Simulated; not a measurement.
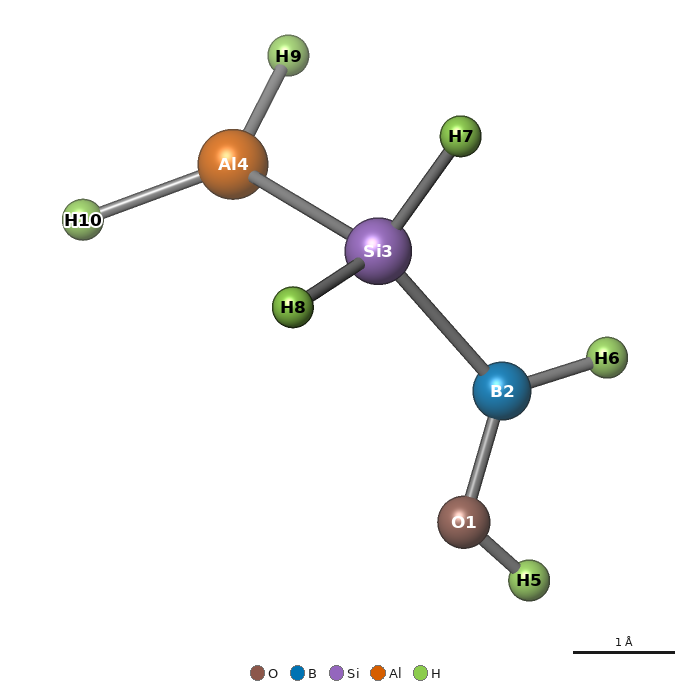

Orthographic view. Distant atoms are faded towards the background colour. The computed structure is the end point of a PBE-D4/def2-SVP optimisation. No frequency run is at hand to confirm it as a minimum.

Write a Z-matrix (Å, degrees) in the order of the atom numbers, with these reference atoms: 2 to 1; 3 to 2, 1; 4 to 3, 2, 1; 5 to 1, 2, 3; 6 to 2, 1, 5; 7 to 3, 2, 6; 8 to 3, 7, 2; 9 to 4, 3, 8; 10 to 4, 9, 3.

```
O  
B    1   1.361
Si   2   2.029   1   119.2
Al   3   2.461   2   108.0   1   -92.0
H    1   0.976   2   112.5   3   178.2
H    2   1.226   1   120.2   5     1.2
H    3   1.512   2   109.6   6   -32.9
H    3   1.511   7   108.6   2   123.3
H    4   1.606   3   120.7   8   158.6
H    4   1.606   9   118.4   3  -177.3
```

Run time: the run behind this (10 atoms in its input) took 19 s on 2 threads of AMD EPYC 9B45. The host was shared, and the program was a development build.
